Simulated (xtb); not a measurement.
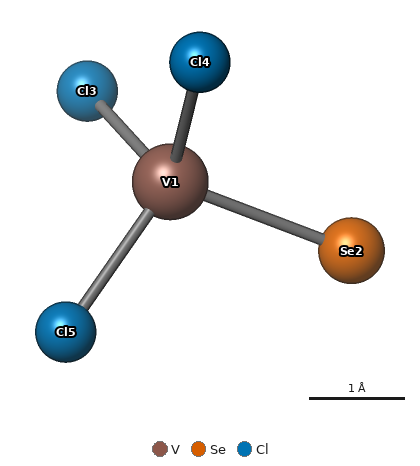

*The input geometry (ball-and-stick view, seen at a tilt; atoms are numbered from 1 in the order of the input). Sticks mark near contacts.*

# Single-point calculation, with input and output: VSeCl$_{3}$

The run: single-point calculation of VSeCl$_{3}$. Method and program: GFN2-xTB (xtb 6.7.1 later snapshot).

The geometry comes from this level: GFN2-xTB.

The input (mol.coord):
```
$coord
     -0.000548020576      0.000736993189     -0.104596340998  v
      0.020465733930     -0.029555316589      3.950170107350  se
      3.608772185675      0.018311446148     -1.300547313490  cl
     -1.821714881400      3.136208373690     -1.249127865639  cl
     -1.806956120367     -3.125701496437     -1.295898587223  cl
$end
```

File xtb.inp:
```
$chrg 0
$spin 0
$scc
   broydamp=1.0
$end
```

Command:
```bash
xtb mol.coord --gfn 2 --input xtb.inp --parallel 1 | tee xtb.out
```

Log:
```
* xtb version 6.7.1
   ID    Z sym.   atoms
    1   23 v      1
    2   34 se     2
    3   17 cl     3-5

           -------------------------------------------------
          |                Calculation Setup                |
           -------------------------------------------------

          program call               : xtb mol.coord --gfn 2 --input xtb.inp --parallel 1
          coordinate file            : mol.coord
          omp threads                :                     1

           -------------------------------------------------
          |                 G F N 2 - x T B                 |
           -------------------------------------------------

      * Hamiltonian:
        H0-scaling (s, p, d)           1.850000    2.230000    2.230000
        zeta-weighting                 0.500000
      * Dispersion:
        s8                             2.700000
        a1                             0.520000
        a2                             5.000000
        s9                             5.000000
      * Repulsion:
        kExp                           1.500000    1.000000
        rExp                           1.000000
      * Coulomb:
        alpha                          2.000000
        third order                    shell-resolved
        anisotropic                    true
        a3                             3.000000
        a5                             4.000000
        cn-shift                       1.200000
        cn-exp                         4.000000
        max-rad                        5.000000

          ...................................................
          :                      SETUP                      :
          :.................................................:
          :  # basis functions                  50          :
          :  # atomic orbitals                  45          :
          :  # shells                           15          :
          :  # electrons                        32          :
          :  max. iterations                   250          :
          :  Hamiltonian                  GFN2-xTB          :
          :  restarted?                      false          :
          :  GBSA solvation                  false          :
          :  PC potential                    false          :
          :  electronic temp.          300.0000000     K    :
          :  accuracy                    1.0000000          :
          :  -> integral cutoff          0.2500000E+02      :
          :  -> integral neglect         0.1000000E-07      :
          :  -> SCF convergence          0.1000000E-05 Eh   :
          :  -> wf. convergence          0.1000000E-03 e    :
          :  Broyden damping             1.0000000          :
          :  net charge                          0          :
          :  unpaired electrons                  0          :
          ...................................................

 iter      E             dE          RMSdq      gap      omega  full diag
   1    -13.8999461 -0.138999E+02  0.347E+01    0.95       0.0  T
   2    -11.8388085  0.206114E+01  0.597E+01    7.56       1.0  T
   3    -14.9954740 -0.315667E+01  0.328E+01    9.04       1.0  T
   4    -16.7522331 -0.175676E+01  0.224E+01    5.95       1.0  T
   5    -17.4373844 -0.685151E+00  0.172E+01    4.30       1.0  T
   6    -17.8458438 -0.408459E+00  0.151E+01    3.59       1.0  T
   7    -17.7583544  0.874895E-01  0.152E+01    3.41       1.0  T
   8    -18.5930317 -0.834677E+00  0.136E+01    1.31       1.0  T
   9    -19.0094050 -0.416373E+00  0.401E+00    1.52       1.0  T
  10    -18.9000416  0.109363E+00  0.662E+00    1.40       1.0  T
  11    -18.7065464  0.193495E+00  0.939E+00    1.34       1.0  T
  12    -18.9588353 -0.252289E+00  0.457E+00    1.44       1.0  T
  13    -18.9732384 -0.144031E-01  0.375E+00    1.47       1.0  T
  14    -18.7789150  0.194323E+00  0.754E+00    1.36       1.0  T
  15    -19.0179740 -0.239059E+00  0.890E-01    1.58       1.0  T
  16    -19.0133584  0.461562E-02  0.162E+00    1.70       1.0  T
  17    -18.9979697  0.153887E-01  0.258E+00    1.76       1.0  T
  18    -18.9952537  0.271597E-02  0.268E+00    1.77       1.0  T
  19    -19.0119564 -0.167027E-01  0.158E+00    1.71       1.0  T
  20    -19.0202326 -0.827622E-02  0.647E-01    1.66       1.0  T
  21    -19.0218138 -0.158117E-02  0.166E-01    1.63       1.0  T
  22    -19.0219333 -0.119537E-03  0.296E-02    1.62       1.5  T
  23    -19.0219325  0.831143E-06  0.319E-02    1.62       1.4  T
  24    -19.0219360 -0.353303E-05  0.248E-03    1.62      18.0  T
  25    -19.0219360 -0.136086E-07  0.202E-03    1.62      22.1  T
  26    -19.0219361 -0.120448E-07  0.147E-04    1.62     304.9  T
  27    -19.0219361 -0.305747E-10  0.140E-04    1.62     318.7  T

   *** convergence criteria satisfied after 27 iterations ***

         #    Occupation            Energy/Eh            Energy/eV
      -------------------------------------------------------------
         1        2.0000           -1.1080067             -30.1504
       ...           ...                  ...                  ...
        10        2.0000           -0.4726372             -12.8611
        11        2.0000           -0.4668786             -12.7044
        12        2.0000           -0.4668767             -12.7044
        13        2.0000           -0.4552916             -12.3891
        14        2.0000           -0.4268223             -11.6144
        15        2.0000           -0.4102719             -11.1641
        16        2.0000           -0.4102705             -11.1640 (HOMO)
        17                         -0.3506713              -9.5423 (LUMO)
        18                         -0.3506698              -9.5422
        19                         -0.3045729              -8.2879
        20                         -0.3014943              -8.2041
        21                         -0.3014920              -8.2040
       ...                                ...                  ...
        45                          1.2848832              34.9635
      -------------------------------------------------------------
                  HL-Gap            0.0595992 Eh            1.6218 eV
             Fermi-level           -0.3804709 Eh          -10.3531 eV

 SCC (total)                   0 d,  0 h,  0 min,  0.014 sec
 SCC setup                      ...        0 min,  0.000 sec (  0.437%)
 Dispersion                     ...        0 min,  0.000 sec (  0.138%)
 classical contributions        ...        0 min,  0.000 sec (  0.029%)
 integral evaluation            ...        0 min,  0.001 sec (  9.385%)
 iterations                     ...        0 min,  0.011 sec ( 74.063%)
 molecular gradient             ...        0 min,  0.002 sec ( 15.408%)
 printout                       ...        0 min,  0.000 sec (  0.461%)

         :::::::::::::::::::::::::::::::::::::::::::::::::::::
         ::                     SUMMARY                     ::
         :::::::::::::::::::::::::::::::::::::::::::::::::::::
         :: total energy             -18.977508467382 Eh    ::
         :: gradient norm              0.000033825153 Eh/a0 ::
         :: HOMO-LUMO gap              1.621777394917 eV    ::
         ::.................................................::
         :: SCC energy               -19.021933269385 Eh    ::
         :: -> isotropic ES            0.013798918748 Eh    ::
         :: -> anisotropic ES         -0.010000695653 Eh    ::
         :: -> anisotropic XC         -0.011009556269 Eh    ::
         :: -> dispersion             -0.006857556433 Eh    ::
         :: repulsion energy           0.044424802003 Eh    ::
         :: add. restraining           0.000000000000 Eh    ::
         :: total charge              -0.000000000000 e     ::
         :::::::::::::::::::::::::::::::::::::::::::::::::::::

           -------------------------------------------------
          |                Property Printout                |
           -------------------------------------------------

    * Orbital Energies and Occupations

         #    Occupation            Energy/Eh            Energy/eV
      -------------------------------------------------------------
         1        2.0000           -1.1080067             -30.1504
       ...           ...                  ...                  ...
         4        2.0000           -0.7744301             -21.0733
         5        2.0000           -0.5134951             -13.9729
         6        2.0000           -0.4836792             -13.1616
         7        2.0000           -0.4836763             -13.1615
         8        2.0000           -0.4808366             -13.0842
         9        2.0000           -0.4726419             -12.8612
        10        2.0000           -0.4726372             -12.8611
        11        2.0000           -0.4668786             -12.7044
        12        2.0000           -0.4668767             -12.7044
        13        2.0000           -0.4552916             -12.3891
        14        2.0000           -0.4268223             -11.6144
        15        2.0000           -0.4102719             -11.1641
        16        2.0000           -0.4102705             -11.1640 (HOMO)
        17                         -0.3506713              -9.5423 (LUMO)
        18                         -0.3506698              -9.5422
        19                         -0.3045729              -8.2879
        20                         -0.3014943              -8.2041
        21                         -0.3014920              -8.2040
        22                         -0.0087511              -0.2381
        23                         -0.0087169              -0.2372
        24                         -0.0087160              -0.2372
        25                         -0.0084400              -0.2297
        26                         -0.0083416              -0.2270
        27                         -0.0083382              -0.2269
       ...                                ...                  ...
        45                          1.2848832              34.9635
      -------------------------------------------------------------
                  HL-Gap            0.0595992 Eh            1.6218 eV
             Fermi-level           -0.3804709 Eh          -10.3531 eV

     #   Z          covCN         q      C6AA      α(0)
     1  23          3.168     0.250   129.906    21.623
     2  34          0.888     0.069   224.428    26.255
     3  17          0.791    -0.106   102.333    15.475
     4  17          0.791    -0.106   102.333    15.475
     5  17          0.791    -0.106   102.332    15.475

 Mol. C6AA /au·bohr⁶  :       3200.572331
 Mol. C8AA /au·bohr⁸  :     194583.652222
 Mol. α(0) /au        :         94.301941

Wiberg/Mayer (AO) data.
largest (>0.10) Wiberg bond orders for each atom

 ---------------------------------------------------------------------------
     #   Z sym  total        # sym  WBO       # sym  WBO       # sym  WBO
 ---------------------------------------------------------------------------
     1  23      6.463 --     2      2.440     5      1.341     4      1.341
                             3      1.341
     2  34      2.751 --     1      2.440     5      0.103     3      0.103
                             4      0.103
     3  17      1.582 --     1      1.341     2      0.103
     4  17      1.582 --     1      1.341     2      0.103
     5  17      1.582 --     1      1.341     2      0.103
 ---------------------------------------------------------------------------

Topologies differ in total number of bonds
Writing topology from bond orders to xtbtopo.mol

molecular dipole:
                 x           y           z       tot (Debye)
 q only:        0.003      -0.005       0.654
   full:       -0.008       0.011      -1.546       3.931
molecular quadrupole (traceless):
                xx          xy          yy          xz          yz          zz
 q only:       -1.317      -0.000      -1.317       0.021      -0.029       2.635
  q+dip:        2.782       0.001       2.782      -0.043       0.063      -5.564
   full:        3.657       0.001       3.657      -0.057       0.082      -7.314

           -------------------------------------------------
          | TOTAL ENERGY              -18.977508467382 Eh   |
          | GRADIENT NORM               0.000033825153 Eh/α |
          | HOMO-LUMO GAP               1.621777394917 eV   |
           -------------------------------------------------

------------------------------------------------------------------------
------------------------------------------------------------------------
 total:
 *  cpu-time:     0 d,  0 h,  0 min,  0.022 sec
 * ratio c/w:     1.000 speedup
 SCF:
 *  cpu-time:     0 d,  0 h,  0 min,  0.014 sec
 * ratio c/w:     1.000 speedup
```

Standard error:
```
normal termination of xtb
```

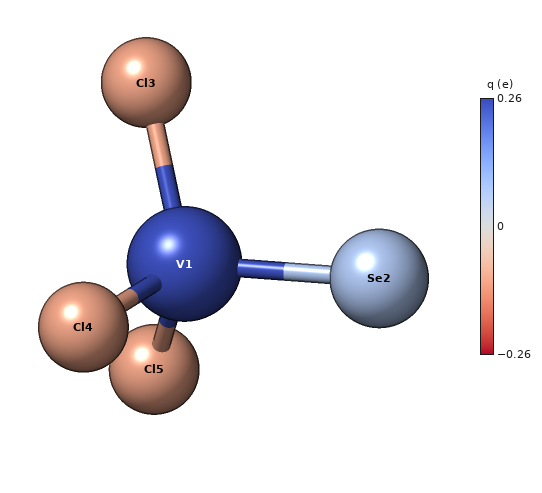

*Mulliken charges, as the colour of each atom (ball-and-stick view, seen at a tilt; atoms are numbered from 1 in the order of the input).*

By element: V +0.25, Se +0.07 and Cl −0.11 e.

Summary:

| quantity | value |
| --- | --- |
| outcome | converged |
| electrons treated | 32 |
| total energy | −18.977508 hartree |
| dispersion energy | −0.006858 hartree |
| basis functions | 50 |
| HOMO | −11.16 eV |
| LUMO | −9.54 eV |
| dipole moment | 3.93 D |
| hardware | 1 thread of Arm Neoverse V1, 24 GiB of memory available, shared host |
| peak memory | 0.073 GiB |
